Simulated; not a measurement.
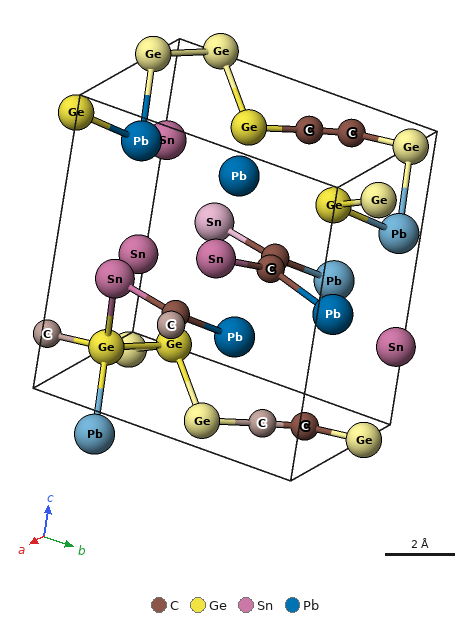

Fig. 1: The input geometry (ball-and-stick view of the cell of the calculation, set on other vectors, seen slightly off an axis; neighbours outside the cell are drawn fainter). An atom can appear more than once, as a periodic image.

**Density-of-states calculation of SnGePbC**

System: SnGePbC (P1, 16 atoms in the cell).
Method: DFT r2SCAN, scalar-relativistic, plane waves, PAW, no spin polarisation.

The structure was built on a prototype by a generator; it need not be a known phase. It belongs to a series of runs on one base structure; here: elements placed on the diamond lattice with like neighbours, relaxed in part. Figures and captions count atoms from 1; the log counts them from 0 in places.

### Input file
```yaml
crystal:
  lattice:
    - [-6.486119, 6.119701, -0.676352]
    - [-6.147275, -0.434485, 5.140154]
    - [0.224687, 5.532355, 4.928877]
  atoms:
    - { symbol: C, position: [0.9987866397, 0.1975142487, 0.3490066435] }
    - { symbol: C, position: [0.4086630284, 0.515608011, 0.6063510142] }
    - { symbol: C, position: [0.952840278, 0.3618668568, 0.3726093758] }
    - { symbol: C, position: [0.4265785336, 0.4610392783, 0.78342527] }
    - { symbol: Ge, position: [0.9085523239, 0.038234479, 0.9891589176] }
    - { symbol: Ge, position: [0.0661225133, 0.9243840586, 0.4255059637] }
    - { symbol: Ge, position: [0.9163058227, 0.557139874, 0.4942947829] }
    - { symbol: Ge, position: [0.0910593836, 0.7484389658, 0.1903552322] }
    - { symbol: Sn, position: [0.461532844, 0.5938555017, 0.9692877526] }
    - { symbol: Sn, position: [0.6877950289, 0.9548010201, 0.4123040737] }
    - { symbol: Sn, position: [0.4001032279, 0.8182092265, 0.4375375376] }
    - { symbol: Sn, position: [0.2735196313, 0.0066816768, 0.7807097643] }
    - { symbol: Pb, position: [0.4087556901, 0.1409759292, 0.9947040564] }
    - { symbol: Pb, position: [0.8104441904, 0.8741815718, 0.8094012446] }
    - { symbol: Pb, position: [0.3335737477, 0.363909355, 0.4456233298] }
    - { symbol: Pb, position: [0.8640057048, 0.4347128183, 0.9355960877] }
basis:
  ecutwfc: 500
kpoints:
  mp_grid: { grid: [4, 5, 5] }
hamiltonian:
  xc: r2scan
scf:
  occupations: { method: gaussian, width: 0.1 }
  n_extra_bands: 8
output:
  forces: true
  stress: true
  eigenvalues: true
  populations: true
  dos:
    method: { smearing: { sigma: 0.1, scheme: gaussian } }
    projected: true
    de: 0.02
```

Run on 4 threads of Intel Xeon (Granite Rapids), 192 GiB of memory available, shared host.

Command:
```bash
dft run input.yaml --threads 4 --pin off --max-ram 9216MiB --backend cpu --events-out ev --progress --plain --runs-dir out
```

### Output
```
scf.n_extra_bands = 8 over 92 filled bands (N_el = 184.0): the run solves 100 bands
Engine: dft, x86_64-unknown-linux-gnu
Pseudopotentials: kind: paw
Pseudopotential: C, paw, valence charge 4, recommended cutoff 500 eV (meta_gga), C.paw
Pseudopotential: Ge, paw, valence charge 14, recommended cutoff 500 eV (meta_gga), Ge.paw
Pseudopotential: Sn, paw, valence charge 14, recommended cutoff 500 eV (meta_gga), Sn.paw
Pseudopotential: Pb, paw, valence charge 14, recommended cutoff 500 eV (meta_gga), Pb.paw
Functional definition: r2SCAN
  parameter k0 = 0.174
  parameter k1 = 0.065
  parameter a1 = 4.9479
  exchange = r2scan_x(k0 = k0, k1 = k1, a1 = a1)
  correlation = r2scan_c
Crystal: 16 atoms, lattice volume = 413.763 Å³
Basis set: ecut = 500 eV, 10517 PW (Γ), exchange–correlation on 288×240×240 points (64 copies of the dense FFT grid, shifted against one another)
Bands: 100, of which v1, the nominal top of the filled ones, is band 92 counted from 1 (91 counted from 0)
Symmetry: 1 space group operations
Space group: P1 (ITA 1), of the structure as read, at distance tolerance 7.5e-5 Å
k-points: 51 of 100 (time reversal used)
Non-local potential: C, projectors of the file, l = 0: 2, l = 1: 2, l = 2: 1
Non-local potential: Ge, projectors of the file, l = 0: 2, l = 1: 2, l = 2: 3, l = 3: 1
Non-local potential: Sn, projectors of the file, l = 0: 2, l = 1: 2, l = 2: 2, l = 3: 2
Non-local potential: Pb, projectors of the file, l = 0: 2, l = 1: 2, l = 2: 2, l = 3: 2
PAW form: soft (Blöchl's): semilocal exchange-correlation on the pseudo side does not see the compensation charge
PAW frozen core: C, regenerated for the run's functional (the file was generated under x = pbe(κ = 0.804, μ = 0.2195149727645171), c = pbe(β = 0.06672455060314922))
PAW frozen core: Ge, regenerated for the run's functional (the file was generated under x = pbe(κ = 0.804, μ = 0.2195149727645171), c = pbe(β = 0.06672455060314922))
PAW frozen core: Sn, regenerated for the run's functional (the file was generated under x = pbe(κ = 0.804, μ = 0.2195149727645171), c = pbe(β = 0.06672455060314922))
PAW frozen core: Pb, regenerated for the run's functional (the file was generated under x = pbe(κ = 0.804, μ = 0.2195149727645171), c = pbe(β = 0.06672455060314922))
PAW one-centre angular grid: C, 302 points (default); XC on 239 of its mesh's 2573 points in the sphere
PAW one-centre angular grid: Ge, 590 points (default); XC on 160 Gauss nodes
PAW one-centre angular grid: Sn, 590 points (default); XC on 249 of its mesh's 2787 points in the sphere
PAW one-centre angular grid: Pb, 590 points (default); XC on 160 Gauss nodes
Initial density: superposition of atomic densities (neutral atoms: chi_scale 0, normalization atom), corrected by the library's trained network
Initial wavefunctions: pseudopotential atomic-orbital guess
Functional: x = r2scan, c = r2scan; τ floored in thin density (d = 2e-4 eV/Å³)
SCF iter   1: F=—  HF=-90046.800254 eV  |F-HF|=—  |Δ(HF+E_count)|=         —  Δρ=7.04e-3  dr2=3.18e-1  dr2_τ=5.83e-1  ethr=1.77e-3  ⟨swp⟩=6.0  Hψ=20914  notcnv=0
preconditioner: auto → LDOS  [metal: Δε(μ)=0.035 eV  Ē_g=15.049 eV  σ=0.100 eV  W_gap=0.19  n_scr=96 (ndim 8)  ℏωp=21.9 eV  f_vac=0.057  D(μ)=5.06/eV (n_scr^D=22)  β→1.0]
SCF iter   2: F=—  HF=-90046.852047 eV  |F-HF|=—  |Δ(HF+E_count)|=   5.18e-2  Δρ=3.75e-3  dr2=5.68e-2  dr2_τ=4.31e-3  ethr=1.73e-4  ⟨swp⟩=2.0  Hψ=11280  notcnv=0  defer=95
SCF iter   3: F=—  HF=-90046.822680 eV  |F-HF|=—  |Δ(HF+E_count)|=   2.94e-2  Δρ=1.10e-3  dr2=6.07e-3  dr2_τ=9.82e-5  ethr=3.09e-5  ⟨swp⟩=2.0  Hψ=9709  notcnv=0  defer=95
SCF iter   4: F=—  HF=-90046.820580 eV  |F-HF|=—  |Δ(HF+E_count)|=   2.10e-3  Δρ=2.99e-4  dr2=4.68e-4  dr2_τ=1.82e-5  ethr=3.30e-6  ⟨swp⟩=2.0  Hψ=9707  notcnv=0  defer=95
SCF iter   5: F=—  HF=-90046.820606 eV  |F-HF|=—  |Δ(HF+E_count)|=   2.60e-5  Δρ=7.90e-5  dr2=2.88e-5  dr2_τ=1.02e-6  ethr=2.54e-7  ⟨swp⟩=3.0  Hψ=12136  notcnv=0  defer=95
SCF iter   6: F=—  HF=-90046.820748 eV  |F-HF|=—  |Δ(HF+E_count)|=   1.41e-4  Δρ=2.64e-5  dr2=4.52e-6  dr2_τ=2.64e-7  ethr=1.56e-8  ⟨swp⟩=2.0  Hψ=7762  notcnv=0  defer=95
SCF iter   7: F=—  HF=-90046.820749 eV  |F-HF|=—  |Δ(HF+E_count)|=   1.42e-6  Δρ=1.09e-5  dr2=7.23e-7  dr2_τ=6.79e-8  ethr=2.45e-9  ⟨swp⟩=2.1  Hψ=7936  notcnv=0  defer=95
SCF iter   8: F=-90046.820749 eV  HF=-90046.820749 eV  |F-HF|=2.76e-10  |Δ(HF+E_count)|=   1.42e-7  Δρ=3.40e-6  dr2=6.25e-8  dr2_τ=7.00e-9  ethr=5.43e-11  ⟨swp⟩=9.7  Hψ=26684  notcnv=0
SCF 1 converged in 8 iterations: F = -90046.820749 eV  dr2 = 6.25e-8
  greatest PAW one-centre occupation: 0.998 electrons in one spin orbital (limit 2), on the Ge atom at site 7 (counted from 0), in its partial waves of l = 2
SCF converged after 8 iterations
Free energy (F): -90046.820749 eV
Harris-Foulkes:  -90046.820749 eV  (|F-HF|=2.76e-10)
Internal energy: -90046.794563 eV  (E = F + TS)
E sigma→0 (E₀):  -90046.807656 eV
Entropy (-TS):   -0.026187 eV (-1.637 meV/atom)
Fermi energy:    7.729366 eV
--- Per-component energies (eV) ---
  E_band       = -1547.168044
  E_kinetic    = 2683.937615
  E_local      = -20988.610758  (includes V_loc(G=0)·N_el)
  E_nonlocal   = 3056.631775
  E_hartree    = 9635.220391
  E_xc         = -2786.667830
  E_vxc        = -1518.149516  (∫ρ·V_xc dr)
  E_paw        = -66907.783827  (= ΣΔE_a)
  E_vpaw       = -4150.880188  (= ΣTr[D̂ρ^β])
  E_aug_tail   = 0.000154  (compensation charges beyond the density's cutoff)
  E_vtau       = 99.459205  (kinetic-family band-sum trace: ∫τ·v_τ [+ j·A + Jᵃ·Aᵃ] dr)
  E_ewald      = -14741.883215
  E_core_change = 2.361131  (= ΣΔE_core)
  E_smearing   = -0.026187  (= −TS)
  E_closure    = -0.000000  (closes the sum)
  Σ components = -90046.820749   (vs F -90046.820749, Δ=0.00e0)
--- Forces (eV/Å), atoms counted from 1 ---
  atom   1  C      0.03151639    -0.06194965    -0.00618465
  atom   2  C     -0.00225292     0.03838771    -0.01612959
  atom   3  C      0.05284092     0.00846070     0.04849082
  atom   4  C      0.14241242    -0.04862179    -0.04925255
  atom   5  Ge    -0.06117801     0.00348106    -0.05206853
  atom   6  Ge    -0.05155040     0.03484214    -0.08036019
  atom   7  Ge    -0.00160790    -0.01071525    -0.07310507
  atom   8  Ge    -0.10852085     0.17599620    -0.01109259
  atom   9  Sn     0.03000383     0.10552552     0.13358714
  atom  10  Sn     0.00204251     0.03714455    -0.04773015
  atom  11  Sn     0.00689036    -0.09755590    -0.05937558
  atom  12  Sn     0.12440107    -0.02353188     0.12075942
  atom  13  Pb    -0.04067336     0.03449919    -0.03418090
  atom  14  Pb     0.01291429    -0.01342032     0.06347555
  atom  15  Pb    -0.10085210    -0.12158437    -0.01537229
  atom  16  Pb    -0.03637054    -0.06097903     0.07868544
  max |Σ_I F_I| component: 1.46e-4 eV/Å
--- Stress (GPa, compression-positive) ---
       -0.069156       0.190248      -0.056149
        0.190248       0.174441       0.096534
       -0.056149       0.096534      -0.101576
  P = ⅓ Tr σ = 0.0012 GPa (0.012 kbar)
--- Band table (eV; the first three rows and the last of 51) ---
  k-point 0: bands = ["-17.5701", "-17.5419", "-17.5356", "-17.5187", "-17.5001", "-17.4953", "-17.4765", "-17.4683", "-17.4553", "-17.4404", "-17.4305", "-17.4124", "-17.4015", "-17.3779", "-17.3595", "-17.3422", "-17.3388", "-17.3224", "-17.3188", "-17.2796", "-14.6324", "-14.6152", "-14.5910", "-14.5884", "-14.5608", "-14.5534", "-14.5431", "-14.5176", "-14.5148", "-14.4952", "-14.4879", "-14.4675", "-14.4615", "-14.4396", "-14.4362", "-14.3421", "-14.3262", "-14.2977", "-14.2783", "-14.2520", "-10.1127", "-10.0688", "-10.0337", "-10.0179", "-10.0125", "-10.0109", "-9.9961", "-9.9894", "-9.9791", "-9.9715", "-9.9528", "-9.9173", "-9.8879", "-9.8727", "-9.8606", "-9.6949", "-9.6383", "-9.6253", "-9.6106", "-9.5717", "-7.6937", "-7.5915", "-4.1092", "-2.9666", "-2.1068", "-1.8434", "-1.5543", "-1.3068", "-0.9890", "-0.6861", "-0.1132", "0.2409", "0.6835", "1.0683", "2.4430", "2.9635", "3.2682", "3.7228", "3.9792", "4.0427", "4.4085", "4.6481", "5.0865", "5.4338", "5.7425", "6.1867", "6.3587", "6.6248", "6.7690", "7.0763", "7.2709", "7.4688", "7.9959", "8.0370", "8.4370", "8.5709", "8.9326", "9.1664", "9.3274", "9.6481"]
  k-point 1: bands = ["-17.5701", "-17.5420", "-17.5356", "-17.5187", "-17.5000", "-17.4953", "-17.4765", "-17.4683", "-17.4553", "-17.4404", "-17.4305", "-17.4124", "-17.4014", "-17.3779", "-17.3595", "-17.3423", "-17.3387", "-17.3225", "-17.3188", "-17.2795", "-14.6324", "-14.6150", "-14.5911", "-14.5881", "-14.5607", "-14.5537", "-14.5433", "-14.5172", "-14.5154", "-14.4950", "-14.4881", "-14.4674", "-14.4615", "-14.4396", "-14.4362", "-14.3419", "-14.3264", "-14.2978", "-14.2783", "-14.2516", "-10.1130", "-10.0757", "-10.0311", "-10.0159", "-10.0118", "-10.0089", "-9.9982", "-9.9899", "-9.9775", "-9.9719", "-9.9509", "-9.9174", "-9.8882", "-9.8726", "-9.8607", "-9.6948", "-9.6382", "-9.6251", "-9.6105", "-9.5715", "-7.6841", "-7.5975", "-4.0301", "-2.9784", "-2.5032", "-1.9898", "-1.4762", "-1.2958", "-0.8318", "-0.5305", "-0.0741", "0.3570", "0.8194", "1.3707", "2.2947", "2.9480", "3.2133", "3.7125", "3.8968", "4.0486", "4.2806", "4.4930", "4.9410", "5.3677", "5.7332", "6.2173", "6.3369", "6.3955", "6.6828", "6.9374", "7.2035", "7.7614", "7.8947", "8.1851", "8.3990", "8.6450", "8.9508", "9.2552", "9.6204", "9.8138"]
  k-point 2: bands = ["-17.5700", "-17.5420", "-17.5356", "-17.5187", "-17.5000", "-17.4954", "-17.4765", "-17.4683", "-17.4553", "-17.4404", "-17.4306", "-17.4123", "-17.4012", "-17.3779", "-17.3595", "-17.3426", "-17.3385", "-17.3227", "-17.3188", "-17.2794", "-14.6324", "-14.6148", "-14.5912", "-14.5877", "-14.5607", "-14.5540", "-14.5437", "-14.5169", "-14.5160", "-14.4947", "-14.4884", "-14.4672", "-14.4614", "-14.4395", "-14.4363", "-14.3416", "-14.3267", "-14.2979", "-14.2783", "-14.2511", "-10.1136", "-10.0840", "-10.0299", "-10.0128", "-10.0108", "-10.0053", "-10.0010", "-9.9901", "-9.9758", "-9.9720", "-9.9482", "-9.9177", "-9.8886", "-9.8724", "-9.8608", "-9.6947", "-9.6380", "-9.6248", "-9.6104", "-9.5713", "-7.6643", "-7.6113", "-3.8374", "-3.0389", "-2.9506", "-2.1527", "-1.5485", "-1.3532", "-0.6094", "-0.3238", "0.2345", "0.6976", "0.8773", "1.7194", "1.9793", "2.8941", "3.0879", "3.5495", "3.8988", "4.0380", "4.2844", "4.4872", "4.9519", "5.2820", "5.4484", "5.9008", "6.1448", "6.2563", "6.5743", "6.6459", "7.0520", "7.6943", "7.8845", "8.3529", "8.6553", "9.0450", "9.1820", "9.6144", "9.8505", "10.0410"]
  k-point 50: bands = ["-17.5700", "-17.5419", "-17.5358", "-17.5183", "-17.5002", "-17.4956", "-17.4766", "-17.4683", "-17.4551", "-17.4404", "-17.4307", "-17.4124", "-17.4014", "-17.3777", "-17.3595", "-17.3423", "-17.3386", "-17.3225", "-17.3188", "-17.2795", "-14.6327", "-14.6149", "-14.5911", "-14.5880", "-14.5605", "-14.5535", "-14.5436", "-14.5171", "-14.5155", "-14.4951", "-14.4880", "-14.4675", "-14.4614", "-14.4395", "-14.4363", "-14.3417", "-14.3265", "-14.2978", "-14.2784", "-14.2515", "-10.1132", "-10.0759", "-10.0311", "-10.0153", "-10.0107", "-10.0090", "-9.9994", "-9.9893", "-9.9773", "-9.9711", "-9.9508", "-9.9180", "-9.8896", "-9.8719", "-9.8632", "-9.6917", "-9.6367", "-9.6254", "-9.6108", "-9.5732", "-7.6578", "-7.6082", "-4.1709", "-2.8264", "-2.6160", "-1.9787", "-1.6443", "-1.3554", "-0.9357", "-0.3231", "-0.0053", "0.7504", "0.9934", "1.7516", "2.4024", "3.1732", "3.3048", "3.4337", "3.6169", "3.9837", "4.1077", "4.2695", "4.7293", "5.0753", "5.3430", "5.7675", "6.0327", "6.1803", "6.4951", "6.7159", "7.0255", "7.5679", "7.9389", "8.3286", "8.8490", "9.1985", "9.4919", "9.7548", "10.0101", "10.2446"]
--- Löwdin populations: 16 sites ---
  site symbol       q [e]
     0      C      4.2867
     1      C      4.3638
     2      C      4.2587
     3      C      4.3480
     4     Ge     14.1826
     5     Ge     13.8977
     6     Ge     13.9320
     7     Ge     14.0574
     8     Sn     13.7122
     9     Sn     13.7981
    10     Sn     13.6951
    11     Sn     13.9633
    12     Pb     13.6716
    13     Pb     13.8967
    14     Pb     13.6677
    15     Pb     13.7547
  spilling = 0.002793 (of n_electrons = 184.000000)
```

### File populations.tsv
```
# site	symbol	l	j	q
# orbitals = lowdin
# n_electrons = 184.000000
# spilling = 0.002793
0	C	0_2S	-	1.115172
0	C	1_2P	-	3.171531
1	C	0_2S	-	1.205147
1	C	1_2P	-	3.158644
2	C	0_2S	-	1.116043
2	C	1_2P	-	3.142630
3	C	0_2S	-	1.200184
3	C	1_2P	-	3.147821
4	Ge	0_4S	-	1.526047
4	Ge	1_4P	-	2.658985
4	Ge	2_3D	-	9.997535
5	Ge	0_4S	-	1.343397
5	Ge	1_4P	-	2.559077
5	Ge	2_3D	-	9.995208
6	Ge	0_4S	-	1.412029
6	Ge	1_4P	-	2.524461
6	Ge	2_3D	-	9.995548
7	Ge	0_4S	-	1.477861
7	Ge	1_4P	-	2.582282
7	Ge	2_3D	-	9.997223
8	Sn	0_5S	-	1.495744
8	Sn	1_5P	-	2.227290
8	Sn	2_4D	-	9.989202
9	Sn	0_5S	-	1.637915
9	Sn	1_5P	-	2.166116
9	Sn	2_4D	-	9.994045
10	Sn	0_5S	-	1.512318
10	Sn	1_5P	-	2.193037
10	Sn	2_4D	-	9.989788
11	Sn	0_5S	-	1.500047
11	Sn	1_5P	-	2.471901
11	Sn	2_4D	-	9.991346
12	Pb	0_6S	-	1.793508
12	Pb	1_6P	-	1.889861
12	Pb	2_5D	-	9.988190
13	Pb	0_6S	-	1.657045
13	Pb	1_6P	-	2.257728
13	Pb	2_5D	-	9.981898
14	Pb	0_6S	-	1.767063
14	Pb	1_6P	-	1.914743
14	Pb	2_5D	-	9.985852
15	Pb	0_6S	-	1.786618
15	Pb	1_6P	-	1.979876
15	Pb	2_5D	-	9.988175
```

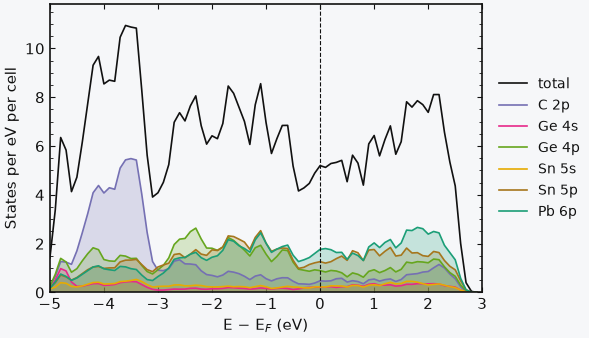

Fig. 2: Density of states (projected on Löwdin-orthogonalised atomic shells), with energies from the Fermi level. There are states at the Fermi level: a metal at this level of theory.

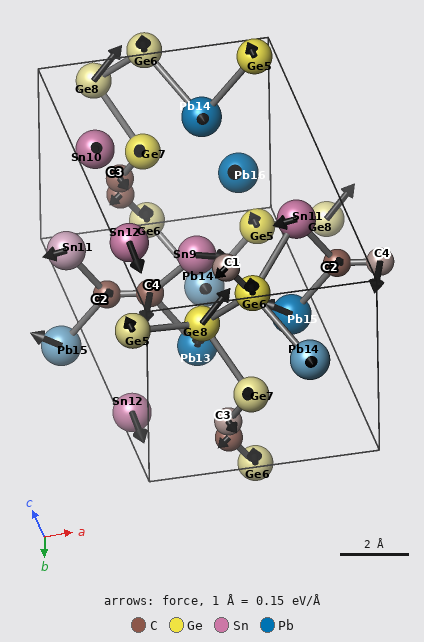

Fig. 3: Forces on the atoms as black arrows (ball-and-stick view of the cell of the calculation, set on other vectors, seen at an oblique angle; neighbours outside the cell are drawn fainter; atoms are numbered from 1 in the order of the input). The largest act on Ge8 (0.21 eV/Å); Sn9, Sn12 (0.17 eV/Å); Pb15 (0.16 eV/Å); C4 (0.16 eV/Å), among others. The geometry is not a stationary point of this energy.

### Results in brief

- outcome: converged
- space group (tolerance 0.01 Å): P1 (1)
- electrons treated: 184
- free energy: −90046.8207 eV
- Fermi energy: 7.729 eV
- gap on the k-point mesh: none (metallic)
- pressure: 0.00 GPa
- largest force (length of the vector): 0.207 eV/Å
- wall time: 77 s (CPU time 5 min)
- peak memory: 3.3 GiB

### Remarks

Spin–orbit coupling is left out, which matters for Pb.
